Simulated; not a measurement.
# Doped leads and a thin layer: GaN/AlN, part 4 of 4

How does the resistance of GaN/AlN depend on the carrier density? The lead is GaN wurtzite(0001) and the layer set into it AlN wurtzite(0001), on a common net of side 3.13 Å (-2.8 % and +0.0 % against typed lattice constants near PBE's). Layer spacings come from each crystal relaxed along the normal on that net, and the joins take bond lengths estimated from both crystals. The first steps treat the bulk crystals alone. LDA has lattice constants of its own, so the true strain differs.

LDA DFT, plane waves, PAW files (the session's first sound run).

So far, lead channels at the Fermi level, one spin: step 6 (conductance between doped leads, carrier density 2e21 …) 0.117; step 7 (carrier density 1e21 electrons a cm³) 0.0702.

### Step 8. Conductance between doped leads, carrier density 2e20 electrons a cm³ (continued)

Level of this step: LDA DFT, plane waves, PAW files; ballistic transmission by layer matching, the first crystal as both leads.

One spin. The transmission, zone mean by energy, zero at the Fermi level of the second SCF:

| energy (eV) | transmission, zone mean |
| --- | --- |
| -0.259 | 0.00119 |
| -0.233 | 0.00145 |
| -0.207 | 0.00170 |
| -0.181 | 0.00187 |
| -0.155 | 0.00204 |
| -0.129 | 0.00221 |
| -0.103 | 0.00238 |
| -0.078 | 0.00256 |
| -0.052 | 0.00308 |
| -0.026 | 0.00342 |
| 0.000 | 0.00372 |
| 0.026 | 0.00402 |
| 0.052 | 0.00447 |
| 0.078 | 0.00484 |
| 0.103 | 0.00521 |
| 0.129 | 0.00558 |
| 0.155 | 0.00595 |
| 0.181 | 0.00642 |
| 0.207 | 0.00689 |
| 0.233 | 0.00750 |
| 0.259 | 0.00803 |

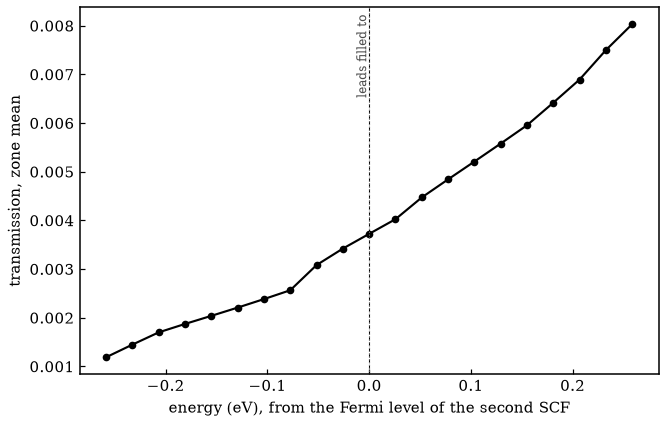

Transmission, zone mean against energy.

G = 3.4e12 S/m² (1/G = 0.292 Ω µm²), 0.15 times the step before of this kind. The largest error estimate is 55 %, from the leads' potential steps. In the worse lead the potential repeats within 76 meV, which the program flags as too much for a lead, so a field runs through the lead, as a polar stacking gives, or the lead is short.

### Step 9. The runs side by side

This step: Conductance of a barrier between doped leads against the carrier density.

No new run: the results side by side.

All levels:

| level | run | conductance_crystal_0 | G (S/m²) | resistance beyond half of each lead's own (Ω µm²) | lead_level | core seconds |
| --- | --- | --- | --- | --- | --- | --- |
| 2e21 | converged | 1.01e14 | 4.27e13 | 0.01348 | 0 | 6496 |
| 1e21 | converged | 6.29e13 | 2.35e13 | 0.02662 | 0 | 6648 |
| 2e20 | converged | 2.25e13 | 3.42e12 | 0.248 | 0 | 8667 |

### Step 10. A check of the settings

This step: LDA DFT, plane waves, PAW files; ballistic transmission by layer matching, the first crystal as both leads; changed: hamiltonian.hubbard = {"sites": [{"species": "Ga", "l": "f", "u_eff": 30.0}]}.

The setting was drawn as a possible misstep, on purpose. Where the input is shown as a difference, that is against the step before, not the twin.

input.yaml

```yaml
crystal:
  lattice:
    - [3.13, 0.0, 0.0]
    - [-1.565, 2.7106595138, 0.0]
    - [0.0, 0.0, 35.8365074277]
  atoms:
    - { symbol: "N", position: [0.3333333333, 0.6666666667, 0.0] }
    - { symbol: Ga, position: [0.6666666667, 0.3333333333, 0.0180422124] }
    - { symbol: "N", position: [0.6666666667, 0.3333333333, 0.0719351537] }
    - { symbol: Ga, position: [0.3333333333, 0.6666666667, 0.0899773661] }
    - { symbol: "N", position: [0.3333333333, 0.6666666667, 0.1438703074] }
    - { symbol: Ga, position: [0.6666666667, 0.3333333333, 0.1619125198] }
    - { symbol: "N", position: [0.6666666667, 0.3333333333, 0.2158054612] }
    - { symbol: Ga, position: [0.3333333333, 0.6666666667, 0.2338476736] }
    - { symbol: "N", position: [0.3333333333, 0.6666666667, 0.2877406149] }
    - { symbol: Ga, position: [0.6666666667, 0.3333333333, 0.3057828273] }
    - { symbol: "N", position: [0.6666666667, 0.3333333333, 0.3596757686] }
    - { symbol: Ga, position: [0.3333333333, 0.6666666667, 0.377717981] }
    - { symbol: "N", position: [0.3333333333, 0.6666666667, 0.4316109223] }
    - { symbol: Ga, position: [0.6666666667, 0.3333333333, 0.4496531347] }
    - { symbol: "N", position: [0.6666666667, 0.3333333333, 0.503546076] }
    - { symbol: Ga, position: [0.3333333333, 0.6666666667, 0.5215882884] }
    - { symbol: "N", position: [0.3333333333, 0.6666666667, 0.5754812298] }
    - { symbol: Ga, position: [0.6666666667, 0.3333333333, 0.5935234422] }
    - { symbol: "N", position: [0.6666666667, 0.3333333333, 0.6474163835] }
    - { symbol: Ga, position: [0.3333333333, 0.6666666667, 0.6654585959] }
    - { symbol: "N", position: [0.3333333333, 0.6666666667, 0.7193515372] }
    - { symbol: Ga, position: [0.6666666667, 0.3333333333, 0.7373937496] }
    - { symbol: "N", position: [0.6666666667, 0.3333333333, 0.7912866909] }
    - { symbol: Ga, position: [0.3333333333, 0.6666666667, 0.8093289033] }
    - { symbol: "N", position: [0.3333333333, 0.6666666667, 0.8628137043] }
    - { symbol: Al, position: [0.6666666667, 0.3333333333, 0.8784051664] }
    - { symbol: "N", position: [0.6666666667, 0.3333333333, 0.931202782] }
    - { symbol: Al, position: [0.3333333333, 0.6666666667, 0.9467942441] }
total_charge: -0.6081
kpoints:
  mp_grid: { grid: [18, 18, 3] }
scf:
  occupations: { method: fermi_dirac, width: 0.02585 }
  max_iter: 120
hamiltonian:
  xc: lda
  hubbard: { sites: [{ species: Ga, l: f, u_eff: 30.0 }] }
output:
  eigenvalues: true
  transmission: { leads: [[10, 14]], kmesh: [36, 36] }
  write_potential: true
  write_density: true
  volumetric_format: npy
```

Launch:

```sh
$ dft run input.yaml --threads 4 --pin off --max-ram 16384MiB --backend cpu --events-out ev --progress --plain --runs-dir out
```

Numbers of over 12 decimals in the logs are rounded to 6 here.

The log of the run:

```text
Error: inconsistent input (hamiltonian.hubbard.sites[].l, hamiltonian.hubbard.sites[].shell): the file of Ga doesn't list 4f, and it can't be added: PBE doesn't bind the shell 4f of the free atom, whose level lies at +1.02 eV. Type an atom or ion with it (hamiltonian.pseudopotentials.projection_atoms), take another file or name another shell
```

It took 0.13 s on 4 threads of Arm Neoverse V2, shared host; peak memory 0.083 GiB.

The input was rejected at the start.

The program's message: “Error: inconsistent input (hamiltonian.hubbard.sites[].l, hamiltonian.hubbard.sites[].shell): the file of Ga doesn't list 4f, and it can't be added: PBE doesn't bind the shell 4f of the free atom, who …”

The change that led to it: hamiltonian.hubbard.

### Step 11. Summary of results

```yaml
conductance_2e21_electrons_a_cm3: 4.3e13 S/m²
conductance_1e21_electrons_a_cm3: 2.4e13 S/m²
conductance_2e20_electrons_a_cm3: 3.4e12 S/m²
```

In words: From 2e20 electrons a cm³ to 2e21 electrons a cm³ the conductance goes from 3.4e12 S/m² to 4.3e13 S/m², as the density to the power ln(12.5) / ln(10) = 1.10. The lead's own ballistic conductance grows with the power 0.65, on the same typed meshes. Against the lead's own ballistic conductance the layer passes 15 % at the lowest density and 42 % at the highest. The program's largest error estimate on these conductances is 55 %, from the leads' potential steps, in the run that gave 3.4e12 S/m². In 2 of these 3 runs a lead's potential steps by more than 25 meV, which the program flags as too much. The densities are means over the cell: the compensating background is uniform, while the carriers settle where the band edge favours them, so the layer is left charged and its barrier shifts with the density. The mesh is typed, not refined.

[Logs are printed without paths, hosts, clocks, repeated set-up lines and the standing remarks that a program may print on its own settings, such as how far it seeks lower states.]

[Hosts, paths, dates, database ids (printed as entryN), source tags and the programs' standing remarks are cut or masked in the printed files.]
